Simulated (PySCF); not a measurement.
## NMR shielding calculation, with input and output: C6H7N

- system: C6H7N (4-methylpyridine)
- method: GIAO PBE/pcSseg-1 NMR shielding, non-relativistic, gas phase (PySCF 2.14.0)

The geometry comes from this level: GFN2-xTB, MD frame at 2400 fs, 500 K. Figures and captions count atoms from 1; the log counts them from 0 in places.

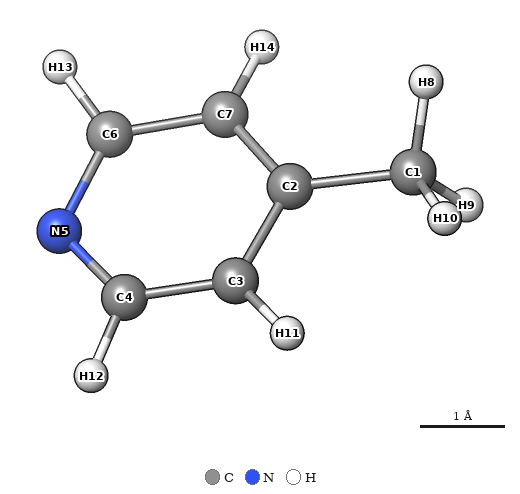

The structure as given in the input (ball-and-stick view, seen at a tilt; atoms are numbered from 1 in the order of the input). Bond lengths as drawn: C–C 1.37 to 1.52 Å, C–H 1.06 to 1.18 Å and C–N 1.28 to 1.37 Å.

Input file
```
{"job": {"kind": "nmr", "xc": "PBE", "basis": "pcSseg-1", "pop": false}, "charge": 0, "multiplicity": 1}
C      0.575297     1.285897    -2.910827
C     -0.090250     1.065985    -1.566800
C     -1.326634     0.415858    -1.550687
C     -1.966876     0.200465    -0.360653
N     -1.523036     0.467646     0.805893
C     -0.268581     1.022792     0.813091
C      0.407795     1.450479    -0.333705
H      1.655944     1.107837    -2.757715
H      0.346222     2.318573    -3.293573
H      0.239098     0.678527    -3.716971
H     -1.669090     0.109206    -2.512193
H     -2.952256    -0.203487    -0.438979
H      0.261862     1.167428     1.752402
H      1.253293     2.256997    -0.188036
```

The first line tells a small driver script what to run in PySCF; the rest is the geometry in Å.

Launched with:
```bash
OMP_NUM_THREADS=1 python <driver script> task.json out
```

What the program printed
```
coarse grid: 11920 points
cycle   1  E = -287.0483589787  dE =  9.020e-01  |g| = 5.047e-01  |ddm| = 3.597e+00
cycle   2  E = -286.9720501972  dE =  7.631e-02  |g| = 7.361e-01  |ddm| = 1.461e+00
cycle   3  E = -287.1130162936  dE = -1.410e-01  |g| = 1.682e-01  |ddm| = 9.630e-01
cycle   4  E = -287.1195462378  dE = -6.530e-03  |g| = 5.624e-02  |ddm| = 1.914e-01
cycle   5  E = -287.1203010027  dE = -7.548e-04  |g| = 1.728e-02  |ddm| = 7.559e-02
cycle   6  E = -287.1203682177  dE = -6.722e-05  |g| = 8.190e-03  |ddm| = 2.341e-02
cycle   7  E = -287.1203842067  dE = -1.599e-05  |g| = 3.045e-03  |ddm| = 8.684e-03
cycle   8  E = -287.1203865823  dE = -2.376e-06  |g| = 3.184e-04  |ddm| = 3.321e-03
final grid: 115848 points
cycle   9  E = -287.1755482282  dE = -3.708e-05  |g| = 1.129e-02  |ddm| = 5.414e-02
cycle  10  E = -287.1755171640  dE =  3.106e-05  |g| = 1.567e-02  |ddm| = 2.981e-02
cycle  11  E = -287.1755815354  dE = -6.437e-05  |g| = 1.999e-03  |ddm| = 1.829e-02
cycle  12  E = -287.1755823930  dE = -8.576e-07  |g| = 5.797e-04  |ddm| = 2.259e-03
cycle  13  E = -287.1755824540  dE = -6.094e-08  |g| = 2.407e-04  |ddm| = 7.362e-04
cycle  14  E = -287.1755824695  dE = -1.551e-08  |g| = 4.790e-05  |ddm| = 2.706e-04
cycle  15  E = -287.1755824700  dE = -5.076e-10  |g| = 2.482e-05  |ddm| = 6.840e-05
```

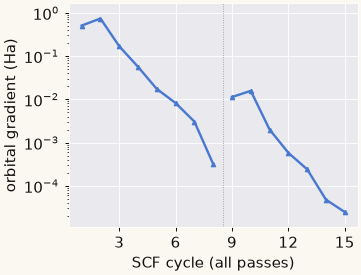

Convergence of the self-consistent field: orbital gradient against the SCF cycle. The dotted line marks the change from a coarse to the final integration grid. The first 8 cycles use a coarse grid, the final grid takes over at cycle 9, and the field converges after 15 cycles in all.

```
converged SCF energy = -287.1755824700

GIAO shielding tensors (ppm)
atom      isotropic    diamagn.    paramagn.     s11        s22        s33       span
  0 C      156.366     244.340     -87.974    131.315    152.058    185.725     54.409
  1 C       31.342     260.215    -228.874    -73.983     -4.837    172.844    246.827
  2 C       54.708     257.038    -202.330    -54.268     67.742    150.651    204.919
  3 C       39.160     248.353    -209.194    -57.402     29.983    144.898    202.301
  4 N      -68.814     331.705    -400.518   -357.447   -150.917    301.923    659.371
  5 C       21.839     252.541    -230.702    -85.954     15.826    135.645    221.599
  6 C       48.654     256.147    -207.494    -56.400     52.806    149.555    205.955
  7 H       28.588      28.023       0.565     23.378     28.286     34.099     10.721
  8 H       28.114      24.843       3.271     24.645     26.035     33.661      9.016
  9 H       29.950      29.870       0.080     26.033     29.131     34.685      8.652
 10 H       24.714      34.273      -9.559     21.169     22.795     30.179      9.010
 11 H       23.418      29.544      -6.127     18.903     23.324     28.026      9.123
 12 H       22.835      31.049      -8.214     19.532     21.592     27.381      7.848
 13 H       23.113      30.045      -6.932     20.000     22.808     26.532      6.533
```

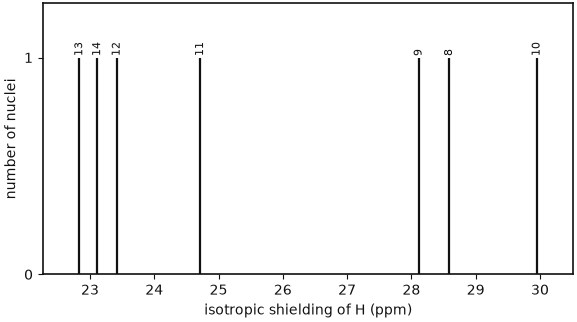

Isotropic shieldings of the hydrogen nuclei in this fixed geometry, labelled by atom number; shielding grows to the right, so chemical shift grows to the left. The least shielded is H13 (22.8 ppm), the most shielded H10 (29.9 ppm).

Summary

```json
{"quantity": "outcome", "value": "converged"}
{"quantity": "total energy", "value": "−287.175582 hartree"}
{"quantity": "HOMO", "value": "−5.88 eV"}
{"quantity": "LUMO", "value": "−1.69 eV"}
{"quantity": "dipole moment", "value": "2.74 D"}
{"quantity": "isotropic shielding, C", "value": "21.8 to 156.4 ppm"}
{"quantity": "isotropic shielding, N", "value": "−68.8 ppm"}
{"quantity": "isotropic shielding, H", "value": "22.8 to 29.9 ppm"}
{"quantity": "hardware", "value": "1 CPU thread, shared host"}
{"quantity": "wall time", "value": "23 s"}
{"quantity": "peak memory", "value": "0.52 GiB"}
```

Hardware: one thread of Arm Neoverse V1. The machine was shared with other jobs.
